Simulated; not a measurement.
# Na3TiPb: a trial structure relaxed

Aim: relax Na3TiPb from this start, CaTiO3 type (Cmmm, No. 65), and see where it ends.

Computed with an electronic-structure code (DFT PBE, scalar-relativistic, plane waves, PAW, unless a step's input says otherwise).

### Step 1. Starting point

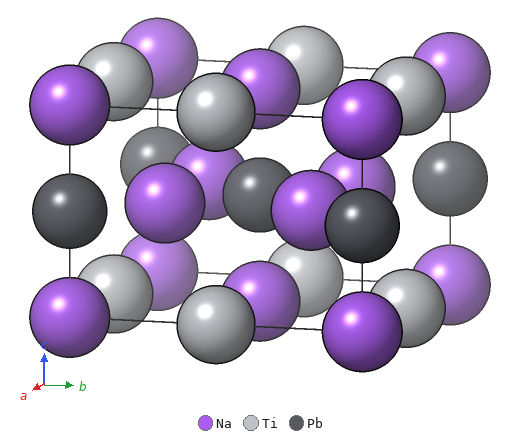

The starting structure, seen slightly off an axis (sodium purple, titanium light grey, lead dark grey). Atoms on the faces are drawn again on the opposite ones. The cell drawn here is the conventional one.

As a file:

```cif
data_structure
_symmetry_space_group_name_H-M 'Cmmm'
_symmetry_Int_Tables_number 65
_cell_length_a 6.3112
_cell_length_b 6.3874
_cell_length_c 4.4959
_cell_angle_alpha 90.000
_cell_angle_beta 90.000
_cell_angle_gamma 90.000
_cell_volume 181.24
loop_
_atom_site_label
_atom_site_type_symbol
_atom_site_symmetry_multiplicity
_atom_site_Wyckoff_symbol
_atom_site_fract_x
_atom_site_fract_y
_atom_site_fract_z
_atom_site_occupancy
Na1 Na 2 a 0.00000 0.00000 0.00000 1
Na2 Na 4 f 0.25000 0.25000 0.50000 1
Ti1 Ti 2 b 0.50000 0.00000 0.00000 1
Pb1 Pb 2 d 0.00000 0.00000 0.50000 1
```

### Step 2. A first look at the start

Input file input.yaml:

```yaml
crystal:
  lattice:
    - [3.1556104188, -3.1937015291, 0.0]
    - [3.1556104188, 3.1937015291, 0.0]
    - [0.0, 0.0, 4.4959413624]
  atoms:
    - { symbol: Na, position: [0.0, 0.0, 0.0] }
    - { symbol: Na, position: [0.0, 0.5, 0.5] }
    - { symbol: Na, position: [0.5, 0.0, 0.5] }
    - { symbol: Ti, position: [0.5, 0.5, 0.0] }
    - { symbol: Pb, position: [0.0, 0.0, 0.5] }
basis:
  ecutwfc: 420
kpoints:
  mp_grid: { grid: [4, 4, 4] }
hamiltonian:
  xc: pbe
scf:
  occupations: { method: gaussian, width: 0.1 }
  lower_state_search: "off"
output:
  forces: true
  stress: true
  eigenvalues: true
```

Launch:

```sh
dft run input.yaml --threads 1 --pin off --max-ram 2560MiB --backend cpu --events-out ev --progress --plain --runs-dir out
```

What it wrote, cut to the lines that bear on the results:

```text
Warning: RAYON_NUM_THREADS=1 ignored (pool sized by the plan → 1); use --threads N
[...]
Pseudopotentials: kind: paw
Pseudopotential: Na, paw, valence charge 9, recommended cutoff 420 eV (normal), Na.paw
Pseudopotential: Ti, paw, valence charge 12, recommended cutoff 420 eV (normal), Ti.paw
Pseudopotential: Pb, paw, valence charge 14, recommended cutoff 420 eV (normal), Pb.paw
Functional definition: PBE
[...]
Crystal: 5 atoms, lattice volume = 90.621 Å³
Basis set: ecut = 420 eV, 1783 PW (Γ), exchange–correlation on 64×64×64 points (8 copies of the dense FFT grid, shifted against one another)
Bands: 32, of which v1, the nominal top of the filled ones, is band 27 counted from 1 (26 counted from 0)
Symmetry: 8 space group operations
Space group: Cmmm (ITA 65), of the structure as read, at distance tolerance 4.5e-5 Å
k-points: 21 of 64
[...]
SCF iter   1: F=—  HF=-18853.286276 eV  |F-HF|=—  |Δ(HF+E_count)|=         —  Δρ=2.70e-2  dr2=1.41e0  ethr=1.77e-3  ⟨swp⟩=6.4  Hψ=3033  notcnv=0
[...]
SCF iter   7: F=-18853.170223 eV  HF=-18853.170223 eV  |F-HF|=3.96e-8  |Δ(HF+E_count)|=   2.05e-7  Δρ=1.06e-5  dr2=6.81e-8  ethr=1.89e-10  ⟨swp⟩=6.3  Hψ=2659  notcnv=0
[...]
SCF converged after 7 iterations
Free energy (F): -18853.170223 eV
[...]
E sigma→0 (E₀):  -18853.160193 eV
Entropy (-TS):   -0.020060 eV (-4.012 meV/atom)
Fermi energy:    10.119414 eV
[...]
--- Forces (eV/Å), atoms counted from 1 ---
  atom   1  Na     0.00000000    -0.00000000     0.00000000
  atom   2  Na    -0.00000000    -0.00000000     0.00000000
  atom   3  Na    -0.00000000    -0.00000000     0.00000000
  atom   4  Ti     0.00000000    -0.00000000     0.00000000
  atom   5  Pb    -0.00000000     0.00000000     0.00000000
[...]
--- Stress (GPa, compression-positive) ---
       44.500795       0.000000      -0.000000
        0.000000      44.845531       0.000000
       -0.000000       0.000000      44.282014
  P = ⅓ Tr σ = 44.5428 GPa (445.428 kbar)
--- Band table (eV; the first three rows and the last of 21) ---
[...]
```

It took 3.2 s on 1 thread of Intel Xeon Platinum 8259CL at 2.50GHz (Skylake/Cascade Lake), shared host; peak memory 0.44 GiB.

The probe gives pressure 44.5 GPa, largest force 0.00 eV/Å, gap on this mesh none (metal). Stress or forces are large, so a loose relaxation on a coarse mesh comes first.

### Step 3. Coarse relaxation

input.yaml, as its differences from that of step 2:

```diff
@@ -24 +24,6 @@
   eigenvalues: true
+relax:
+  adjacent_minimum: "off"
+  f_tol: 0.04
+  max_steps: 70
+  cell: { stress_tol: 0.4 }
```

Launch:

```sh
dft run input.yaml --threads 1 --pin off --max-ram 2560MiB --backend cpu --events-out ev --progress --plain --runs-dir out
```

What it wrote:

```text
Warning: RAYON_NUM_THREADS=1 ignored (pool sized by the plan → 1); use --threads N
Engine: dft, x86_64-unknown-linux-gnu
[... 5 set-up lines as earlier in the session ...]
  parameter kappa = 0.804
  parameter beta = 0.06672455060314922
  exchange = pbe_x(kappa = kappa, mu = beta*pi^2/3)
  correlation = pbe_c(beta = beta)
Crystal: 5 atoms, lattice volume = 90.621 Å³
Basis set: ecut = 420 eV, 1783 PW (Γ), exchange–correlation on 64×64×64 points (8 copies of the dense FFT grid, shifted against one another)
Bands: 32, of which v1, the nominal top of the filled ones, is band 27 counted from 1 (26 counted from 0)
[... 2 set-up lines as earlier in the session ...]
k-points: 21 of 64
Non-local potential: Na, projectors of the file, l = 0: 3, l = 1: 2, l = 2: 1
Non-local potential: Ti, projectors of the file, l = 0: 3, l = 1: 2, l = 2: 3, l = 3: 1
Non-local potential: Pb, projectors of the file, l = 0: 2, l = 1: 2, l = 2: 2, l = 3: 2
PAW form: soft (Blöchl's): semilocal exchange-correlation on the pseudo side does not see the compensation charge
PAW one-centre angular grid: Na, 110 points (default); XC on 64 Gauss nodes
PAW one-centre angular grid: Ti, 590 points (default); XC on 64 Gauss nodes
PAW one-centre angular grid: Pb, 590 points (default); XC on 64 Gauss nodes
Initial density: superposition of atomic densities (neutral atoms: chi_scale 0, normalization atom), corrected by the library's trained network
Initial wavefunctions: pseudopotential atomic-orbital guess
Functional: x = pbe(κ = 0.804, μ = 0.2195149727645171), c = pbe(β = 0.06672455060314922)
SCF iter   1: F=—  HF=-18853.286276 eV  |F-HF|=—  |Δ(HF+E_count)|=         —  Δρ=2.70e-2  dr2=1.41e0  ethr=1.77e-3  ⟨swp⟩=6.4  Hψ=3033  notcnv=0
preconditioner: auto → Resta (q_TF=auto, 2.495 Å⁻¹)  ε∞=3.6  [insulator: Δε(μ)=0.115 eV  Ē_g=11.031 eV  σ=0.100 eV  W_gap=0.57  n_scr=26 (ndim 8)  ℏωp=17.9 eV  f_vac=0.000  D(μ)=5.18/eV (n_scr^D=56)  ε∞_Penn≈3.6]
SCF iter   2: F=—  HF=-18853.191005 eV  |F-HF|=—  |Δ(HF+E_count)|=   9.53e-2  Δρ=1.31e-2  dr2=3.07e-1  ethr=1.77e-3  ⟨swp⟩=2.0  Hψ=922  notcnv=0  defer=2
SCF iter   3: F=—  HF=-18853.169561 eV  |F-HF|=—  |Δ(HF+E_count)|=   2.14e-2  Δρ=2.12e-3  dr2=4.04e-3  ethr=5.79e-4  ⟨swp⟩=2.0  Hψ=810  notcnv=0  defer=2
SCF iter   4: F=—  HF=-18853.169651 eV  |F-HF|=—  |Δ(HF+E_count)|=   9.05e-5  Δρ=6.84e-4  dr2=2.92e-4  ethr=7.63e-6  ⟨swp⟩=2.0  Hψ=1056  notcnv=0  defer=2
SCF iter   5: F=—  HF=-18853.169760 eV  |F-HF|=—  |Δ(HF+E_count)|=   1.09e-4  Δρ=1.70e-4  dr2=3.97e-5  ethr=5.52e-7  ⟨swp⟩=2.9  Hψ=1119  notcnv=0  defer=2
SCF iter   6: F=—  HF=-18853.170223 eV  |F-HF|=—  |Δ(HF+E_count)|=   4.63e-4  Δρ=2.63e-5  dr2=6.65e-7  ethr=7.48e-8  ⟨swp⟩=2.0  Hψ=1071  notcnv=0  defer=2
SCF iter   7: F=-18853.170223 eV  HF=-18853.170223 eV  |F-HF|=3.96e-8  |Δ(HF+E_count)|=   2.04e-7  Δρ=1.06e-5  dr2=6.82e-8  ethr=1.89e-10  ⟨swp⟩=6.3  Hψ=2645  notcnv=0
SCF 1 converged in 7 iterations: F = -18853.170223 eV  dr2 = 6.82e-8
relax step   1: F+E_penalty+E_count = -18853.17022280 eV  Δ(F+E_penalty+E_count) = +0.000e0 eV  max|allowed force component| = 2.083e-29 eV/Å  Δτ_max = 0.0000 Å  P = +44.543 GPa  Ω = 90.621 Å³  (7 SCF iters, dr2 threshold 1.00e-7 eV, accepted)
[... from here on, the SCF cycles and remarks between the steps are left out ...]
relax step   2: F+E_penalty+E_count = -18856.18049833 eV  Δ(F+E_penalty+E_count) = -3.010e0 eV  max|allowed force component| = 3.581e-29 eV/Å  Δτ_max = 0.0000 Å  P = +26.338 GPa  Ω = 104.576 Å³  energy of the carried Pulay correction = -1.625e-3 eV  (7 SCF iters, dr2 threshold 5.00e-7 eV, accepted)
relax step   3: F+E_penalty+E_count = -18858.08248457 eV  Δ(F+E_penalty+E_count) = -1.902e0 eV  max|allowed force component| = 1.262e-29 eV/Å  Δτ_max = 0.0000 Å  P = +14.862 GPa  Ω = 119.737 Å³  energy of the carried Pulay correction = -3.148e-3 eV  (7 SCF iters, dr2 threshold 5.00e-7 eV, accepted)
relax step   4: F+E_penalty+E_count = -18859.17562399 eV  Δ(F+E_penalty+E_count) = -1.093e0 eV  max|allowed force component| = 5.033e-29 eV/Å  Δτ_max = 0.0000 Å  P = +6.822 GPa  Ω = 136.276 Å³  energy of the carried Pulay correction = -4.583e-3 eV  (8 SCF iters, dr2 threshold 5.00e-7 eV, accepted)
relax step   5: F+E_penalty+E_count = -18859.54911881 eV  Δ(F+E_penalty+E_count) = -3.735e-1 eV  max|allowed force component| = 3.763e-29 eV/Å  Δτ_max = 0.0000 Å  P = -0.007 GPa  Ω = 154.300 Å³  energy of the carried Pulay correction = -5.933e-3 eV  (8 SCF iters, dr2 threshold 5.00e-7 eV, accepted)
relax step   6: F+E_penalty+E_count = -18859.94876260 eV  Δ(F+E_penalty+E_count) = -3.996e-1 eV  max|allowed force component| = 4.287e-29 eV/Å  Δτ_max = 0.0000 Å  P = +3.975 GPa  Ω = 154.300 Å³  stress off target by 4.07e0 GPa  SCF on the basis re-selected at this cell (its energy is not comparable with the rows above)  (9 SCF iters)
relax step   7: F+E_penalty+E_count = -18860.17682374 eV  Δ(F+E_penalty+E_count) = -2.281e-1 eV  max|allowed force component| = 6.043e-29 eV/Å  Δτ_max = 0.0000 Å  P = +2.152 GPa  Ω = 166.479 Å³  energy of the carried Pulay correction = -9.812e-4 eV  (8 SCF iters, dr2 threshold 5.00e-7 eV, accepted)
relax step   8: F+E_penalty+E_count = -18860.30608747 eV  Δ(F+E_penalty+E_count) = -1.293e-1 eV  max|allowed force component| = 1.029e-29 eV/Å  Δτ_max = 0.0000 Å  P = +0.420 GPa  Ω = 183.561 Å³  energy of the carried Pulay correction = -2.666e-3 eV  (9 SCF iters, dr2 threshold 5.00e-7 eV, accepted)
relax step   9: F+E_penalty+E_count = -18860.31316032 eV  Δ(F+E_penalty+E_count) = -7.073e-3 eV  max|allowed force component| = 1.012e-29 eV/Å  Δτ_max = 0.0000 Å  P = +0.052 GPa  Ω = 188.309 Å³  energy of the carried Pulay correction = -3.089e-3 eV  (8 SCF iters, dr2 threshold 5.00e-7 eV, accepted)
relax step  10: F+E_penalty+E_count = -18860.31393594 eV  Δ(F+E_penalty+E_count) = -7.756e-4 eV  max|allowed force component| = 8.840e-30 eV/Å  Δτ_max = 0.0000 Å  P = -0.022 GPa  Ω = 189.308 Å³  energy of the carried Pulay correction = -3.176e-3 eV  (9 SCF iters, accepted)
relax step  11: F+E_penalty+E_count = -18860.31792118 eV  Δ(F+E_penalty+E_count) = -3.985e-3 eV  max|allowed force component| = 5.057e-29 eV/Å  Δτ_max = 0.0000 Å  P = -0.243 GPa  Ω = 192.151 Å³  energy of the carried Pulay correction = -3.420e-3 eV  (11 SCF iters, accepted)
relax step  12: F+E_penalty+E_count = -18860.33286102 eV  Δ(F+E_penalty+E_count) = -1.494e-2 eV  max|allowed force component| = 3.763e-29 eV/Å  Δτ_max = 0.0000 Å  P = -0.479 GPa  Ω = 194.046 Å³  energy of the carried Pulay correction = -3.582e-3 eV  (9 SCF iters, dr2 threshold 4.72e-7 eV, accepted)
relax step  13: F+E_penalty+E_count = -18860.35340854 eV  Δ(F+E_penalty+E_count) = -2.055e-2 eV  max|allowed force component| = 1.515e-29 eV/Å  Δτ_max = 0.0000 Å  P = -0.746 GPa  Ω = 194.365 Å³  energy of the carried Pulay correction = -3.611e-3 eV  (9 SCF iters, dr2 threshold 5.00e-7 eV, accepted)
relax step  14: F+E_penalty+E_count = -18860.39096648 eV  Δ(F+E_penalty+E_count) = -3.756e-2 eV  max|allowed force component| = 1.010e-28 eV/Å  Δτ_max = 0.0000 Å  P = -0.599 GPa  Ω = 188.718 Å³  energy of the carried Pulay correction = -3.135e-3 eV  (9 SCF iters, dr2 threshold 5.00e-7 eV, accepted)
relax step  15: F+E_penalty+E_count = -18860.42043628 eV  Δ(F+E_penalty+E_count) = -2.947e-2 eV  max|allowed force component| = 4.039e-29 eV/Å  Δτ_max = 0.0000 Å  P = -0.103 GPa  Ω = 180.077 Å³  energy of the carried Pulay correction = -2.357e-3 eV  (9 SCF iters, dr2 threshold 5.00e-7 eV, accepted)
relax step  16: F+E_penalty+E_count = -18860.40678373 eV  Δ(F+E_penalty+E_count) = +1.365e-2 eV  max|allowed force component| = 8.199e-30 eV/Å  Δτ_max = 0.0000 Å  P = -0.470 GPa  Ω = 176.853 Å³  energy of the carried Pulay correction = -2.053e-3 eV  (11 SCF iters, rejected (line search))
relax step  17: F+E_penalty+E_count = -18860.42052996 eV  Δ(F+E_penalty+E_count) = -9.368e-5 eV  max|allowed force component| = 3.266e-29 eV/Å  Δτ_max = 0.0000 Å  P = +0.354 GPa  Ω = 174.157 Å³  energy of the carried Pulay correction = -1.786e-3 eV  (11 SCF iters, rejected (line search))
relax step  18: F+E_penalty+E_count = -18860.42327067 eV  Δ(F+E_penalty+E_count) = -2.834e-3 eV  max|allowed force component| = 4.546e-29 eV/Å  Δτ_max = 0.0000 Å  P = -0.013 GPa  Ω = 178.113 Å³  energy of the carried Pulay correction = -2.172e-3 eV  (10 SCF iters, accepted)
relax step  19: F+E_penalty+E_count = -18860.50541396 eV  Δ(F+E_penalty+E_count) = -8.214e-2 eV  max|allowed force component| = 4.551e-29 eV/Å  Δτ_max = 0.0000 Å  P = +0.704 GPa  Ω = 178.113 Å³  stress off target by 1.89e0 GPa  SCF on the basis re-selected at this cell (its energy is not comparable with the rows above)  (10 SCF iters)
relax step  20: F+E_penalty+E_count = -18860.53793251 eV  Δ(F+E_penalty+E_count) = -3.252e-2 eV  max|allowed force component| = 7.005e-29 eV/Å  Δτ_max = 0.0000 Å  P = +0.515 GPa  Ω = 179.973 Å³  energy of the carried Pulay correction = -8.192e-5 eV  (8 SCF iters, dr2 threshold 5.00e-7 eV, accepted)
relax step  21: F+E_penalty+E_count = -18860.58198149 eV  Δ(F+E_penalty+E_count) = -4.405e-2 eV  max|allowed force component| = 1.008e-29 eV/Å  Δτ_max = 0.0000 Å  P = +0.323 GPa  Ω = 181.653 Å³  energy of the carried Pulay correction = -1.716e-4 eV  (8 SCF iters, dr2 threshold 5.00e-7 eV, accepted)
relax step  22: F+E_penalty+E_count = -18860.62672242 eV  Δ(F+E_penalty+E_count) = -4.474e-2 eV  max|allowed force component| = 3.013e-29 eV/Å  Δτ_max = 0.0000 Å  P = +0.193 GPa  Ω = 182.115 Å³  energy of the carried Pulay correction = -2.071e-4 eV  (8 SCF iters, dr2 threshold 5.00e-7 eV, accepted)
relax step  23: F+E_penalty+E_count = -18860.64858004 eV  Δ(F+E_penalty+E_count) = -2.186e-2 eV  max|allowed force component| = 1.006e-29 eV/Å  Δτ_max = 0.0000 Å  P = +0.022 GPa  Ω = 183.247 Å³  energy of the carried Pulay correction = -2.798e-4 eV  (8 SCF iters, dr2 threshold 5.00e-7 eV, accepted)
relax step  24: F+E_penalty+E_count = -18860.65055040 eV  Δ(F+E_penalty+E_count) = -1.970e-3 eV  max|allowed force component| = 9.486e-30 eV/Å  Δτ_max = 0.0000 Å  P = +0.051 GPa  Ω = 183.247 Å³  stress off target by 2.70e-1 GPa  SCF on the basis re-selected at this cell (its energy is not comparable with the rows above)  (9 SCF iters)
basis re-selected at this cell: Δ(F+E_penalty+E_count) = -1.970e-3 eV, ΔP = +0.029 GPa vs the last step (what re-selecting the basis moved, of the pressure what is left beyond the Pulay correction that the steps carried, after the strain that the cell walked since its last selection, with what the two solves' SCF thresholds leave and, on support functions, any second-order correction that the steps lacked; it is no measure of the basis error at this ecutwfc). The dense FFT grid was sized anew with the basis: this SCF ran on 45×45×40 points, the steps before it on 40×40×40, so part of this shift can come from that change (see relax.cell in the input reference). This SCF's stress stands 2.70e-1 GPa from its target on what of the cell is left free (relax.cell.stress_tol is 4.00e-1 GPa) and its largest allowed force component is 9.49e-30 eV/Å (relax.f_tol is 4.00e-2 eV/Å): within both
SCF converged after 9 iterations
Free energy (F): -18860.650550 eV
Harris-Foulkes:  -18860.650550 eV  (|F-HF|=4.98e-10)
Internal energy: -18860.572774 eV  (E = F + TS)
E sigma→0 (E₀):  -18860.611662 eV
Entropy (-TS):   -0.077777 eV (-15.555 meV/atom)
Fermi energy:    3.421715 eV
--- Per-component energies (eV) ---
  E_band       = -1082.544971
  E_kinetic    = 918.405229
  E_local      = -7236.635559  (includes V_loc(G=0)·N_el)
  E_nonlocal   = 708.448794
  E_hartree    = 2776.789553
  E_xc         = -428.413489
  E_vxc        = -395.841667  (∫ρ·V_xc dr)
  E_paw        = -12246.018634  (= ΣΔE_a)
  E_vpaw       = -630.498797  (= ΣTr[D̂ρ^β])
  E_aug_tail   = 0.000088  (compensation charges beyond the density's cutoff)
  E_ewald      = -3353.148757
  E_smearing   = -0.077777  (= −TS)
  E_closure    = 0.000000  (closes the sum)
  Σ components = -18860.650550   (vs F -18860.650550, Δ=0.00e0)
--- Forces (eV/Å), atoms counted from 1 ---
  atom   1  Na    -0.00000000     0.00000000     0.00000000
  atom   2  Na    -0.00000000     0.00000000     0.00000000
  atom   3  Na     0.00000000     0.00000000     0.00000000
  atom   4  Ti     0.00000000    -0.00000000     0.00000000
  atom   5  Pb     0.00000000     0.00000000     0.00000000
  max |Σ_I F_I| component: 1.57e-29 eV/Å
--- Stress (GPa, compression-positive) ---
       -0.097585       0.000000       0.000000
        0.000000       0.269940       0.000000
        0.000000       0.000000      -0.019723
  P = ⅓ Tr σ = 0.0509 GPa (0.509 kbar)
--- Band table (eV; the first three rows and the last of 21) ---
  k-point 0: bands = ["-54.4555", "-49.1560", "-49.1493", "-48.7506", "-30.7911", "-30.7305", "-30.6484", "-21.1625", "-21.0720", "-21.0665", "-21.0610", "-21.0604", "-21.0424", "-20.7093", "-20.6881", "-20.6646", "-13.1539", "-13.0733", "-13.0732", "-13.0673", "-13.0405", "-4.8098", "1.6577", "2.9935", "3.0075", "3.0426", "3.2963", "3.4196", "3.4739", "3.5682", "3.5829", "5.4419"]
[... 3 lines left out ...]
--- Relaxed structure (21 steps of the walk, 19 accepted, 3 SCFs on fresh bases) ---
  F+E_penalty+E_count = -18860.65055040 eV   max|allowed force component| = 9.486e-30 eV/Å   (the final SCF, on the basis selected at the relaxed cell)
  cell:  # Å, volume = 183.2472 Å³
    - [3.1360356150416755, -5.217446099357021, -1.5586617342197613e-16]
    - [3.1360356150416755, 5.217446099357021, 1.5586617342197613e-16]
    - [-8.650797347609253e-33, 2.1942099776755065e-16, 5.5997471473566]
  atoms:
    - { symbol: Na, position: [-1.0464412527950558e-35, -7.296832749126508e-36, 7.739120682340444e-38] }
    - { symbol: Na, position: [1.0513812389676209e-17, 0.5, 0.5] }
    - { symbol: Na, position: [0.5, -1.0513812389676209e-17, 0.5] }
    - { symbol: Ti, position: [0.5, 0.5, -1.0842251213725837e-33] }
    - { symbol: Pb, position: [0.0, 0.0, 0.5] }
```

Wall time 2.4 min (1 thread of Intel Xeon Platinum 8259CL at 2.50GHz (Skylake/Cascade Lake), shared host); peak memory 0.56 GiB.

Step by step:

| step | E - E(step 1) (eV/cell) | largest force component (eV/Å) | pressure (GPa) | volume (Å³) |
| --- | --- | --- | --- | --- |
| 1 | 0.0000 | 0.0000 | 44.54 | 90.62 |
| 2 | -3.0103 | 0.0000 | 26.34 | 104.58 |
| 3 | -4.9123 | 0.0000 | 14.86 | 119.74 |
| 4 | -6.0054 | 0.0000 | 6.82 | 136.28 |
| 5 | -6.3789 | 0.0000 | -0.01 | 154.30 |
| 6 | -6.7785 | 0.0000 | 3.98 | 154.30 |
| 7 | -7.0066 | 0.0000 | 2.15 | 166.48 |
| 8 | -7.1359 | 0.0000 | 0.42 | 183.56 |
| 9 | -7.1429 | 0.0000 | 0.05 | 188.31 |
| 10 | -7.1437 | 0.0000 | -0.02 | 189.31 |
| 11 | -7.1477 | 0.0000 | -0.24 | 192.15 |
| 12 | -7.1626 | 0.0000 | -0.48 | 194.05 |
| 13 | -7.1832 | 0.0000 | -0.75 | 194.37 |
| 14 | -7.2207 | 0.0000 | -0.60 | 188.72 |
| 15 | -7.2502 | 0.0000 | -0.10 | 180.08 |
| 16 | -7.2366 | 0.0000 | -0.47 | 176.85 |
| 17 | -7.2503 | 0.0000 | 0.35 | 174.16 |
| 18 | -7.2530 | 0.0000 | -0.01 | 178.11 |
| 19 | -7.3352 | 0.0000 | 0.70 | 178.11 |
| 20 | -7.3677 | 0.0000 | 0.52 | 179.97 |
| 21 | -7.4118 | 0.0000 | 0.32 | 181.65 |
| 22 | -7.4565 | 0.0000 | 0.19 | 182.12 |
| 23 | -7.4784 | 0.0000 | 0.02 | 183.25 |
| 24 | -7.4803 | 0.0000 | 0.05 | 183.25 |

Step 1 is the start. Steps 6, 19, 24 each repeat the geometry before them on a plane-wave basis chosen anew, so the energy can jump there without any move. Steps 16, 17 were tried and not accepted.

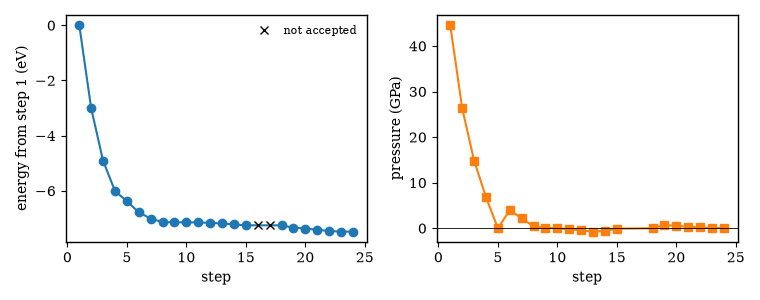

Energy and pressure along the relaxation.

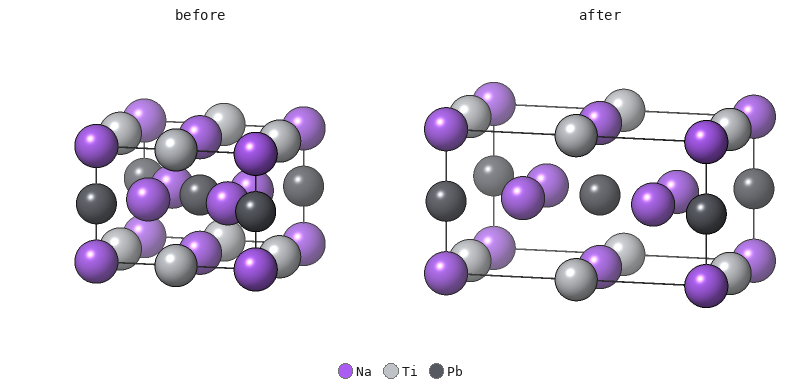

The structure before (left) and after (right) the relaxation, drawn at the same scale.

Lengths and angles in the start's conventional setting:

|  | before | after | change |
| --- | --- | --- | --- |
| a (Å) | 6.311 | 6.272 | -0.6 % |
| b (Å) | 6.387 | 10.435 | +63.4 % |
| c (Å) | 4.496 | 5.600 | +24.6 % |
| volume (Å³/atom) | 18.12 | 36.65 | +102.2 % |
| shortest distance (Å) | 2.245 | 2.800 | +24.7 % |
| space group (0.01 Å) | Cmmm | Cmmm | same |

Forces and stress were held to the start's 8 operations: a distortion of lower symmetry was not tested.

(Continued in part 2 of 2.)
